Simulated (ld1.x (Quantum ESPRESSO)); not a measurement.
# Cerium: generating and testing an RRKJ potential, part 2 of 2

Aim: build the potential from the settings below, then test how well it stands in for the atom: other configurations, scattering, ghost states and the plane-wave cutoff that it needs.

ld1.x (Quantum ESPRESSO) 7.5; PBEsol, scalar-relativistic. The steps go on from the part before.

### Step 3. Transferability test

The input, Ce.test.in:

```
 &input
   title='Ce', zed=58., rel=1, dft='PBESOL', iswitch=2,
   config='[Xe] 4f1 5d1 6s1 6p0'
 /
 &test
   file_pseudo='Ce.UPF', nconf=8,
   configts(1)='4f1 5d1 6s1 6p0',
   configts(2)='4f1 5d1 6s2 6p0',
   configts(3)='4f1 5d1 6s0 6p0',
   configts(4)='4f1 5d0 6s0 6p0',
   configts(5)='4f1 5d0 6s2 6p0',
   configts(6)='4f1 5d2 6s1 6p0',
   configts(7)='4f1 5d2 6s0 6p0',
   configts(8)='4f2 5d1 6s0 6p0'
 /
```

Launch:

```console
$ ld1.x < Ce.test.in > Ce.test.out
```

Ce.test.out, the pseudopotential blocks, each with the warnings that came before it:

```text
     Warning: n=4, l=3 expected 0 nodes, found 1
     ---------------------- Testing the pseudopotential ----------------------

     Ce
     scalar relativistic calculation

     atomic number is 58.00   valence charge is  4.00
     dft =PBESOL   lsd =0 sic =0 latt =0  beta=0.20 tr2=1.0E-14
     mesh =1255 r(mesh) = 100.94310 xmin = -7.00 dx = 0.01250

     n l     nl             e AE (Ry)        e PS (Ry)    De AE-PS (Ry)
     4 3     4F   1( 1.00)       -0.83377       -0.83377        0.00000
     3 2     5D   1( 1.00)       -0.63096       -0.63096        0.00000
     1 0     6S   1( 1.00)       -0.62599       -0.62599        0.00000
     2 1     6P   1( 0.00)       -0.39981       -0.39981        0.00000

     eps = 3.5E-15  iter =  9

     Etot =  -17713.750676 Ry,   -8856.875338 Ha, -241007.855756 eV
     Etotps =    -7.258293 Ry,      -3.629146 Ha,     -98.754101 eV

     Ekin =      15.383638 Ry,       7.691819 Ha,     209.305060 eV
     Encl =      -4.770360 Ry,      -2.385180 Ha,     -64.904057 eV
     Ehrt =       3.186134 Ry,       1.593067 Ha,      43.349564 eV
     Ecxc =      -4.140578 Ry,      -2.070289 Ha,     -56.335437 eV
     (Ecc =      -2.176669 Ry,      -1.088335 Ha,     -29.615095 eV)
     Epseu=     -16.917126 Ry,      -8.458563 Ha,    -230.169231 eV

     ---------------------- End of pseudopotential test ----------------------

     ---------------------- Testing the pseudopotential ----------------------

     Ce
     scalar relativistic calculation

     atomic number is 58.00   valence charge is  4.00
     dft =PBESOL   lsd =0 sic =0 latt =0  beta=0.20 tr2=1.0E-14
     mesh =1255 r(mesh) = 100.94310 xmin = -7.00 dx = 0.01250

     n l     nl             e AE (Ry)        e PS (Ry)    De AE-PS (Ry)
     4 3     4F   1( 1.00)       -0.39859       -0.40313        0.00455
     3 2     5D   1( 1.00)       -0.22586       -0.22554       -0.00032
     1 0     6S   1( 2.00)       -0.27709       -0.27681       -0.00028
     2 1     6P   1( 0.00)       -0.09807       -0.09856        0.00049

     eps = 1.7E-15  iter = 12

     Etot =  -17714.199227 Ry,   -8857.099613 Ha, -241013.958600 eV
     Etotps =    -7.706640 Ry,      -3.853320 Ha,    -104.854182 eV
     dEtot_ae =      -0.448551 Ry
     dEtot_ps =      -0.448348 Ry,   Delta E=      -0.000203 Ry

     Ekin =      15.319548 Ry,       7.659774 Ha,     208.433073 eV
     Encl =      -6.530123 Ry,      -3.265061 Ha,     -88.846845 eV
     Ehrt =       4.627976 Ry,       2.313988 Ha,      62.966826 eV
     Ecxc =      -4.426332 Ry,      -2.213166 Ha,     -60.223308 eV
     (Ecc =      -2.176669 Ry,      -1.088335 Ha,     -29.615095 eV)
     Epseu=     -16.697711 Ry,      -8.348855 Ha,    -227.183928 eV

     ---------------------- End of pseudopotential test ----------------------

     ---------------------- Testing the pseudopotential ----------------------

     Ce
     scalar relativistic calculation

     atomic number is 58.00   valence charge is  4.00
     dft =PBESOL   lsd =0 sic =0 latt =0  beta=0.20 tr2=1.0E-14
     mesh =1255 r(mesh) = 100.94310 xmin = -7.00 dx = 0.01250

     n l     nl             e AE (Ry)        e PS (Ry)    De AE-PS (Ry)
     4 3     4F   1( 1.00)       -1.33911       -1.34333        0.00422
     3 2     5D   1( 1.00)       -1.08906       -1.09528        0.00623  !
     1 0     6S   1( 0.00)       -1.00138       -1.00645        0.00507  !
     2 1     6P   1( 0.00)       -0.72863       -0.73158        0.00295

     eps = 8.6E-15  iter =  8

     Etot =  -17712.939444 Ry,   -8856.469722 Ha, -240996.818376 eV
     Etotps =    -6.445032 Ry,      -3.222516 Ha,     -87.689124 eV
     dEtot_ae =       0.811232 Ry
     dEtot_ps =       0.813261 Ry,   Delta E=      -0.002028 Ry

     Ekin =      15.413694 Ry,       7.706847 Ha,     209.713986 eV
     Encl =      -2.801743 Ry,      -1.400872 Ha,     -38.119658 eV
     Ehrt =       1.959438 Ry,       0.979719 Ha,      26.659509 eV
     Ecxc =      -3.833696 Ry,      -1.916848 Ha,     -52.160088 eV
     (Ecc =      -2.176669 Ry,      -1.088335 Ha,     -29.615095 eV)
     Epseu=     -17.182724 Ry,      -8.591362 Ha,    -233.782873 eV

     ---------------------- End of pseudopotential test ----------------------

     ---------------------- Testing the pseudopotential ----------------------

     Ce
     scalar relativistic calculation

     atomic number is 58.00   valence charge is  4.00
     dft =PBESOL   lsd =0 sic =0 latt =0  beta=0.20 tr2=1.0E-14
     mesh =1255 r(mesh) = 100.94310 xmin = -7.00 dx = 0.01250

     n l     nl             e AE (Ry)        e PS (Ry)    De AE-PS (Ry)
     4 3     4F   1( 1.00)       -2.10925       -2.18461        0.07536  !
     3 2     5D   1( 0.00)       -1.73585       -1.76804        0.03219  !
     1 0     6S   1( 0.00)       -1.50786       -1.53197        0.02411  !
     2 1     6P   1( 0.00)       -1.17120       -1.18862        0.01742  !

     eps = 1.8E-16  iter =  7

     Etot =  -17711.532899 Ry,   -8855.766449 Ha, -240977.681355 eV
     Etotps =    -5.019364 Ry,      -2.509682 Ha,     -68.291929 eV
     dEtot_ae =       2.217778 Ry
     dEtot_ps =       2.238928 Ry,   Delta E=      -0.021151 Ry

     Ekin =      13.779179 Ry,       6.889590 Ha,     187.475283 eV
     Encl =      -0.938318 Ry,      -0.469159 Ha,     -12.766460 eV
     Ehrt =       0.747475 Ry,       0.373738 Ha,      10.169919 eV
     Ecxc =      -3.192438 Ry,      -1.596219 Ha,     -43.435337 eV
     (Ecc =      -2.176669 Ry,      -1.088335 Ha,     -29.615095 eV)
     Epseu=     -15.415263 Ry,      -7.707631 Ha,    -209.735334 eV

     ---------------------- End of pseudopotential test ----------------------

     ---------------------- Testing the pseudopotential ----------------------

     Ce
     scalar relativistic calculation

     atomic number is 58.00   valence charge is  4.00
     dft =PBESOL   lsd =0 sic =0 latt =0  beta=0.20 tr2=1.0E-14
     mesh =1255 r(mesh) = 100.94310 xmin = -7.00 dx = 0.01250

     n l     nl             e AE (Ry)        e PS (Ry)    De AE-PS (Ry)
     4 3     4F   1( 1.00)       -1.00029       -1.05364        0.05335  !
     3 2     5D   1( 0.00)       -0.73778       -0.74978        0.01200  !
     1 0     6S   1( 2.00)       -0.69441       -0.69523        0.00082
     2 1     6P   1( 0.00)       -0.45058       -0.44765       -0.00293

     eps = 3.9E-15  iter = 10

     Etot =  -17713.726953 Ry,   -8856.863476 Ha, -241007.532981 eV
     Etotps =    -7.229111 Ry,      -3.614555 Ha,     -98.357060 eV
     dEtot_ae =       0.023724 Ry
     dEtot_ps =       0.029182 Ry,   Delta E=      -0.005458 Ry

     Ekin =      14.077035 Ry,       7.038518 Ha,     191.527820 eV
     Encl =      -4.910567 Ry,      -2.455283 Ha,     -66.811661 eV
     Ehrt =       2.819263 Ry,       1.409632 Ha,      38.358034 eV
     Ecxc =      -3.921529 Ry,      -1.960764 Ha,     -53.355116 eV
     (Ecc =      -2.176669 Ry,      -1.088335 Ha,     -29.615095 eV)
     Epseu=     -15.293314 Ry,      -7.646657 Ha,    -208.076137 eV

     ---------------------- End of pseudopotential test ----------------------

     ---------------------- Testing the pseudopotential ----------------------

     Ce
     scalar relativistic calculation

     atomic number is 58.00   valence charge is  4.00
     dft =PBESOL   lsd =0 sic =0 latt =0  beta=0.20 tr2=1.0E-14
     mesh =1255 r(mesh) = 100.94310 xmin = -7.00 dx = 0.01250

     n l     nl             e AE (Ry)        e PS (Ry)    De AE-PS (Ry)
     4 3     4F   1( 1.00)       -0.28180       -0.24914       -0.03266  !
     3 2     5D   1( 2.00)       -0.15616       -0.15066       -0.00550  !
     1 0     6S   1( 1.00)       -0.23685       -0.23840        0.00155
     2 1     6P   1( 0.00)       -0.07611       -0.07941        0.00330

     eps = 4.3E-15  iter = 12

     Etot =  -17714.132608 Ry,   -8857.066304 Ha, -241013.052204 eV
     Etotps =    -7.635978 Ry,      -3.817989 Ha,    -103.892772 eV
     dEtot_ae =      -0.381932 Ry
     dEtot_ps =      -0.377685 Ry,   Delta E=      -0.004246 Ry

     Ekin =      16.210628 Ry,       8.105314 Ha,     220.556829 eV
     Encl =      -6.461430 Ry,      -3.230715 Ha,     -87.912231 eV
     Ehrt =       4.943069 Ry,       2.471534 Ha,      67.253878 eV
     Ecxc =      -4.579600 Ry,      -2.289800 Ha,     -62.308631 eV
     (Ecc =      -2.176669 Ry,      -1.088335 Ha,     -29.615095 eV)
     Epseu=     -17.748645 Ry,      -8.874323 Ha,    -241.482618 eV

     ---------------------- End of pseudopotential test ----------------------

     ---------------------- Testing the pseudopotential ----------------------

     Ce
     scalar relativistic calculation

     atomic number is 58.00   valence charge is  4.00
     dft =PBESOL   lsd =0 sic =0 latt =0  beta=0.20 tr2=1.0E-14
     mesh =1255 r(mesh) = 100.94310 xmin = -7.00 dx = 0.01250

     n l     nl             e AE (Ry)        e PS (Ry)    De AE-PS (Ry)
     4 3     4F   1( 1.00)       -0.68014       -0.63307       -0.04707  !
     3 2     5D   1( 2.00)       -0.52847       -0.51897       -0.00950  !
     1 0     6S   1( 0.00)       -0.55525       -0.55553        0.00028
     2 1     6P   1( 0.00)       -0.34554       -0.34861        0.00307

     eps = 4.3E-15  iter = 10

     Etot =  -17713.739489 Ry,   -8856.869744 Ha, -241007.703547 eV
     Etotps =    -7.241820 Ry,      -3.620910 Ha,     -98.529986 eV
     dEtot_ae =       0.011187 Ry
     dEtot_ps =       0.016472 Ry,   Delta E=      -0.005285 Ry

     Ekin =      16.475178 Ry,       8.237589 Ha,     224.156221 eV
     Encl =      -4.709211 Ry,      -2.354606 Ha,     -64.072082 eV
     Ehrt =       3.590872 Ry,       1.795436 Ha,      48.856302 eV
     Ecxc =      -4.366587 Ry,      -2.183293 Ha,     -59.410438 eV
     (Ecc =      -2.176669 Ry,      -1.088335 Ha,     -29.615095 eV)
     Epseu=     -18.232073 Ry,      -9.116036 Ha,    -248.059989 eV

     ---------------------- End of pseudopotential test ----------------------

     ---------------------- Testing the pseudopotential ----------------------

     Ce
     scalar relativistic calculation

     atomic number is 58.00   valence charge is  4.00
     dft =PBESOL   lsd =0 sic =0 latt =0  beta=0.20 tr2=1.0E-14
     mesh =1255 r(mesh) = 100.94310 xmin = -7.00 dx = 0.01250

     n l     nl             e AE (Ry)        e PS (Ry)    De AE-PS (Ry)
     4 3     4F   1( 2.00)       -0.33635       -0.25942       -0.07693  !
     3 2     5D   1( 1.00)       -0.44976       -0.41677       -0.03300  !
     1 0     6S   1( 0.00)       -0.51722       -0.52476        0.00754  !
     2 1     6P   1( 0.00)       -0.32375       -0.33737        0.01362  !

     eps = 8.5E-16  iter = 13

     Etot =  -17713.751980 Ry,   -8856.875990 Ha, -241007.873503 eV
     Etotps =    -7.216872 Ry,      -3.608436 Ha,     -98.190541 eV
     dEtot_ae =      -0.001304 Ry
     dEtot_ps =       0.041421 Ry,   Delta E=      -0.042725 Ry

     Ekin =      26.248089 Ry,      13.124045 Ha,     357.123447 eV
     Encl =      -3.940337 Ry,      -1.970169 Ha,     -53.611018 eV
     Ehrt =       4.399022 Ry,       2.199511 Ha,      59.851739 eV
     Ecxc =      -4.733412 Ry,      -2.366706 Ha,     -64.401350 eV
     (Ecc =      -2.176669 Ry,      -1.088335 Ha,     -29.615095 eV)
     Epseu=     -29.190233 Ry,     -14.595117 Ha,    -397.153359 eV

     ---------------------- End of pseudopotential test ----------------------
```

The tests as a table, with energies relative to 4f1 5d1 6s1 6p0.

| valence configuration | charge | ΔE all-electron (eV) | error AE − PS (meV) |
| --- | --- | --- | --- |
| 4f1 5d1 6s2 6p0 | 0 | -6.103 | -2.8 |
| 4f1 5d1 6s0 6p0 | +2 | 11.037 | -28 |
| 4f1 5d0 6s0 6p0 | +3 | 30.174 | -288 |
| 4f1 5d0 6s2 6p0 | +1 | 0.323 | -74 |
| 4f1 5d2 6s1 6p0 | 0 | -5.196 | -58 |
| 4f1 5d2 6s0 6p0 | +1 | 0.152 | -72 |
| 4f2 5d1 6s0 6p0 | +1 | -0.018 | -581 |

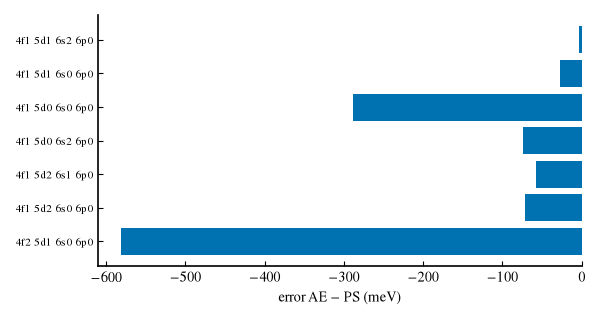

Error of the potential in each test configuration.

### Step 4. Scattering by logarithmic derivatives

Taken from the files of the generation run. The phase is arctan(r·u′/u) with u = r·R, unwrapped, with energies in Ry. A pole is an energy at which the radial function vanishes at the test radius. The pseudo phase is shifted by a multiple of π to meet the all-electron one at the reference energy. Levels narrower than the energy grid can be missing from the poles. The last column is the largest difference on the grid between −1 and +1 Ry.

| channel | radius (bohr) | reference (Ry) | poles AE | poles PS | window around the reference with phases within 0.05 rad (Ry) | largest difference near zero (rad) |
| --- | --- | --- | --- | --- | --- | --- |
| s | 4.30 | -0.63 | 0.01, 3.38 | -0.02, 2.21, 4.82 | below 0.6 | 0.133 |
| p | 4.30 | -0.40 | -2.13, 0.64, 4.19 | 0.52, 3.23 | -2.1 to 0.8 | 0.049 |
| d | 4.30 | -0.63 | -0.48, 1.85 | -0.48, 2.38 | below 0.1 | 0.686 |
| f | 4.30 | -0.83 | -0.83, 1.10, 3.74 | -0.83, 1.86 | below -0.2 | 0.986 |

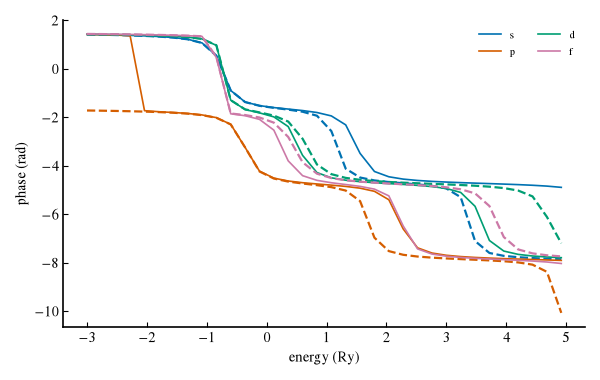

Phases by channel: all-electron solid, pseudo dashed.

### Step 5. Plane-wave convergence, by spherical Bessel functions

A separate test, outside the generator: the pseudo-atom's Hamiltonian at the reference potential is diagonalised in spherical Bessel functions j_l(qr) that vanish at 20 bohr, with q² up to the cutoff.

All-electron valence levels (Ry): 6p -0.3998, 5d -0.6310, 4f -0.8338, 6s -0.6260. The lowest levels of each channel (Ry) by cutoff; the last column sums, over occupied levels, occupation times the distance from the level at 400 Ry. A positive value at high cutoff is not a bound level.

```tsv
cutoff (Ry)	p #1	d #1	f #1	s #1	Σ f·Δε (mRy)
8	-0.3998	-0.6008	-0.0825	-0.6258	781.6
12	-0.3998	-0.6234	-0.0825	-0.6259	759.0
18	-0.3998	-0.6246	-0.0826	-0.6260	757.6
25	-0.3998	-0.6279	-0.0829	-0.6260	754.0
35	-0.3998	-0.6308	-0.0941	-0.6260	739.9
40	-0.3998	-0.6309	-0.3764	-0.6260	457.5
50	-0.3998	-0.6310	-0.7860	-0.6260	47.8
60	-0.3998	-0.6310	-0.8307	-0.6260	3.1
80	-0.3998	-0.6310	-0.8331	-0.6260	0.6
100	-0.3998	-0.6310	-0.8336	-0.6260	0.2
400	-0.3998	-0.6310	-0.8338	-0.6260	0.0
```

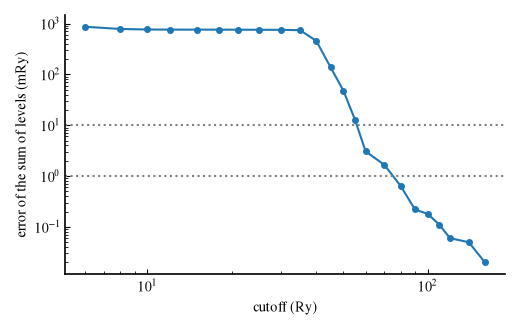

Occupation-weighted error of the valence levels against the cutoff; the dotted lines mark 10 and 1 mRy.

The sum stays within 10 mRy from 60 Ry and within 1 mRy from 80 Ry. The sum leaves out empty levels, which can need more. Ghost test: no level below the all-electron spectrum of its channel (p, d, f, s tested).

### Step 6. What came out

What follows sums up all 2 parts.

| quantity | value |
| --- | --- |
| cutoffs for 10 and 1 mRy, occupied levels | 60 Ry and 80 Ry |
| bound ghosts | none found |
| largest test error (AE − PS) | -581 meV, for 4f2 5d1 6s0 6p0 |
| largest phase difference near zero energy, channels read | 0.986 rad |

In words: By total energies transferability is poor: the largest error is 581 meV on 0.0 eV, for 4f2 5d1 6s0 6p0. It counts as of middling hardness, with 60 Ry needed at the looser tolerance. The slowest occupied level is 4f: taken alone it needs 80 Ry to come within 1 mRy, against 35 Ry for 5d. No bound ghost shows below the valence levels. Of the channels read, f scatters worst near zero energy, by up to 0.99 rad. All of this concerns the isolated atom, not yet a solid.

The calculation behind this took 1.6 s of wall time on one thread (processor not recorded).
